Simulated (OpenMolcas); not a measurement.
Single-point calculation of SiH4 (part 1 of 2)

SiH4, computed with NEVPT2/cc-pVTZ (OpenMolcas 26.06).

The geometry comes from this level: PBE0-D4/def2-TZVP.

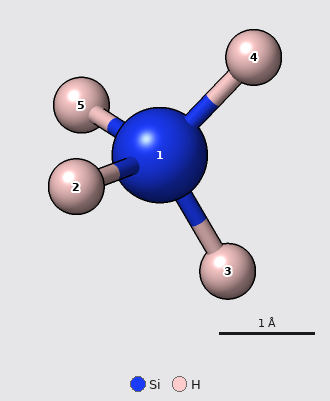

Fig. 1: The structure as given in the input (ball-and-stick view, seen at a tilt; atoms are numbered from 1 in the order of the input). Bond lengths as drawn: H–Si 1.48 Å.

**Input**
```
* H4Si NEVPT2

&GATEWAY
  BASLIB
  $CurrDir
  COORD
  5
  angstrom
  Si       0.000000       0.000000      -0.000100
  H        0.967600      -0.688400       0.890900
  H       -1.331000       0.044900       0.656000
  H       -0.105100      -0.740300      -1.282600
  H        0.468500       1.383800      -0.264200
  BASIS
  cc-pVTZ
  GROUP
  NoSym

&SEWARD

&RASSCF
  FILEORB
  $CurrDir/step2.RasOrb
  SPIN
  1
  NACTEL
  8 0 0
  INACTIVE
  5
  RAS2
  8
  ORBLISTING
  Nothing

&CASPT2
  PC-NEVPT2
  FROZEN
  5
```

Run on 1 thread of Arm Neoverse V1, 24 GiB of memory available, shared host.

Command:
```bash
export MOLCAS_MEM=1860
pymolcas step6.inp > step6.log
```

**The program's output**
```
--- Start Module: gateway ---

                                              &GATEWAY

                       available to each process: 1.9 GB of memory, 1 thread

 Basis Set     1 Label: SI.CC-PVTZ
 Basis set is read from library:.
 basistype.tbl is not found

 Basis Set     2 Label: H.CC-PVTZ
 Basis set is read from library:.
 basistype.tbl is not found

++    Symmetry information:
      ---------------------

                    Character Table for C1

                             E
                    a        1  x, y, xy, Rz, z, xz, Ry, yz, Rx, I
--

++    Basis set information:
      ----------------------

      Basis set label: SI.CC-PVTZ.........

      Electronic valence basis set:
      ------------------
      Associated Effective Charge  14.000000 au
      Associated Actual Charge     14.000000 au
      Nuclear Model: Point charge

      Shell  nPrim  nBasis  Cartesian Spherical Contaminant
         s      15       5        X
         p       9       4        X
         d       2       2                 X
         f       1       1                 X

      Basis set label: H.CC-PVTZ.........

      Electronic valence basis set:
      ------------------
      Associated Effective Charge   1.000000 au
      Associated Actual Charge      1.000000 au
      Nuclear Model: Point charge

      Shell  nPrim  nBasis  Cartesian Spherical Contaminant
         s       5       3        X
         p       2       2        X
         d       1       1                 X
--

++    Molecular structure info:
      -------------------------

                    ************************************************
                    **** Cartesian Coordinates / bohr, angstrom ****
                    ************************************************

     Center  Label                x              y              z                     x              y              z
        1      SI1              0.000000       0.000000      -0.000189              0.000000       0.000000      -0.000100
        2      H2               1.828499      -1.300887       1.683557              0.967600      -0.688400       0.890900
        3      H3              -2.515225       0.084849       1.239660             -1.331000       0.044900       0.656000
        4      H4              -0.198610      -1.398964      -2.423763             -0.105100      -0.740300      -1.282600
        5      H5               0.885337       2.615003      -0.499266              0.468500       1.383800      -0.264200

                    ***************************************
                    *    InterNuclear Distances / bohr    *
                    ***************************************

               1 SI1           2 H2            3 H3            4 H4            5 H5
    1 SI1      0.000000
    2 H2       2.805480        0.000000
    3 H3       2.805492        4.580966        0.000000
    4 H4       2.805398        4.581361        4.581384        0.000000
    5 H5       2.805555        4.581317        4.581415        4.581546        0.000000

                    *******************************************
                    *    InterNuclear Distances / angstrom    *
                    *******************************************

               1 SI1           2 H2            3 H3            4 H4            5 H5
    1 SI1      0.000000
    2 H2       1.484596        0.000000
    3 H3       1.484602        2.424143        0.000000
    4 H4       1.484553        2.424352        2.424364        0.000000
    5 H5       1.484636        2.424329        2.424381        2.424450        0.000000

                    **************************************
                    *    Valence Bond Angles / degree    *
                    **************************************
                          Atom centers                 Phi
                      2 H2       1 SI1      3 H3       109.46
                      2 H2       1 SI1      4 H4       109.47
                      2 H2       1 SI1      5 H5       109.47
                      3 H3       1 SI1      4 H4       109.48
                      3 H3       1 SI1      5 H5       109.47
                      4 H4       1 SI1      5 H5       109.48
--

            Nuclear Potential Energy             21.27058826 au

--- Stop Module: gateway /rc=_RC_ALL_IS_WELL_ ---

--- Start Module: seward ---

                                              &SEWARD

                       available to each process: 1.9 GB of memory, 1 thread

               SEWARD will generate:
                  Multipole Moment integrals up to order  2
                  Kinetic Energy integrals
                  Nuclear Attraction integrals (point charge)
                  One-Electron Hamiltonian integrals
                  Velocity integrals
                  Orbital angular momentum around (  0.0000  -0.0000  -0.0002 )
                  Velocity quadrupole around (  0.0000  -0.0000  -0.0002 )
                  Two-Electron Repulsion integrals

                   Integrals are discarded if absolute value <: 1.00E-14
                   Integral cutoff threshold is set to       <: 1.00E-16

            Nuclear Potential Energy             21.27058826 au

      Basis set specifications :
      Symmetry species         a
      Basis functions           90

--- Stop Module: seward /rc=_RC_ALL_IS_WELL_ ---
--- Module seward spent 2 seconds ---

--- Start Module: rasscf ---

                                              &RASSCF

                       available to each process: 1.9 GB of memory, 1 thread

      Header of the ONEINT file:
      --------------------------

      OrdInt status: non-squared

      Cartesian coordinates in angstrom:
      -----------------------------------------------------
      No.  Label        X            Y            Z
      -----------------------------------------------------
       1   SI1        0.00000000   0.00000000  -0.00010000
       2   H2         0.96760000  -0.68840000   0.89090000
       3   H3        -1.33100000   0.04490000   0.65600000
       4   H4        -0.10510000  -0.74030000  -1.28260000
       5   H5         0.46850000   1.38380000  -0.26420000
      -----------------------------------------------------
      Nuclear repulsion energy =   21.27058826

++    Wave function specifications:
      -----------------------------

      Number of closed shell electrons          10
      Number of electrons in active shells       8
      Max number of holes in RAS1 space          0
      Max nr of electrons in RAS3 space          0
      Number of inactive orbitals                5
      Number of active orbitals                  8
      Number of secondary orbitals              77
      Spin quantum number                      0.0
      State symmetry                             1
--

++    Orbital specifications:
      -----------------------

      Symmetry species                           1
                                                 a
      Frozen orbitals                            0
      Inactive orbitals                          5
      Active orbitals                            8
      RAS1 orbitals                              0
      RAS2 orbitals                              8
      RAS3 orbitals                              0
      Secondary orbitals                        77
      Deleted orbitals                           0
      Number of basis functions                 90
--

++    CI expansion specifications:
      ----------------------------

      Number of CSFs                          1764
      Number of spin combinations             2485
      Number of determinants                  4900
      Number of root(s) required                 1
      Root chosen for geometry opt.              1
      CI root used                               1

      highest root included in the CI            1
      max. size of the explicit Hamiltonian    200
--

++    Optimization specifications:
      ----------------------------

      RASSCF algorithm: Conventional
      Maximum number of macro iterations       200
      Maximum number of SX iterations          100
      Threshold for RASSCF energy            1.000E-08
      Threshold for max MO rotation          1.000E-01
      Threshold for max BLB element          1.000E-04
      Level shift parameter                  5.000E-01
      Make Quasi-Newton update
--

      The MO-coefficients are taken from the file:
      step2.RasOrb
      Title: RASSCF average (pseudo-natural) orbitals

      Total molecular charge    0.00

      ************************************************************************************************************************
      *                                            Wave function control section                                             *
      ************************************************************************************************************************

                                         RASSCF iterations: Energy and convergence statistics
                                         ----------------------------------------------------

          iter iter root      energy       change     param      element    value   shift minimum  type update hh:mm:ss
 Nr of preliminary CI iterations:   3
        1   1    4    1  -291.31626660    0.00E+00  -1.01E-04    9  50 1 -2.04E-05   0.00   0.00    SX    NO    0:00:00
        2   1    3    1  -291.31626661   -4.65E-09  -4.74E-05    8  52 1 -3.34E-06   0.00   0.00    SX    NO    0:00:00
        3   1    3    1  -291.31626661   -7.80E-10  -3.09E-05   13  14 1  1.00E-06   0.00   0.00    SX    NO    0:00:00
        4   4    3    1  -291.31626722   -6.15E-07*  6.10E-05    9  50 1  1.45E-05   0.00   0.00    SX    NO    0:00:00
        5   1    3    1  -291.31626723   -2.16E-09  -3.31E-05    8  52 1  2.34E-06   0.00   1.27    QN   YES    0:00:00
      Convergence after  5 iterations
        6   1    3    1  -291.31626723   -2.34E-10  -3.31E-05    9  50 1 -1.28E-06   0.00   1.27    QN   YES    0:00:00

      ************************************************************************************************************************
                                                      Wave function printout:
                       occupation of active orbitals, and spin coupling of open shells (u,d: Spin up or down)
      ************************************************************************************************************************

      Note: transformation to natural orbitals
      has been made, which may change the order of the CSFs.

      printout of CI-coefficients larger than  0.05 for root  1
      energy=    -291.316267
      conf/sym  11111111     Coeff  Weight
             1  22220000   0.98055 0.96148
            18  22202000  -0.05017 0.00252
            60  22020200  -0.05313 0.00282
            93  20220020  -0.05657 0.00320
           106  ud2200ud   0.05013 0.00251
```

The OpenMolcas run behind this (5 atoms in its input) took 8.7 s on one thread of Arm Neoverse V1. The machine was shared, so the time is rough.
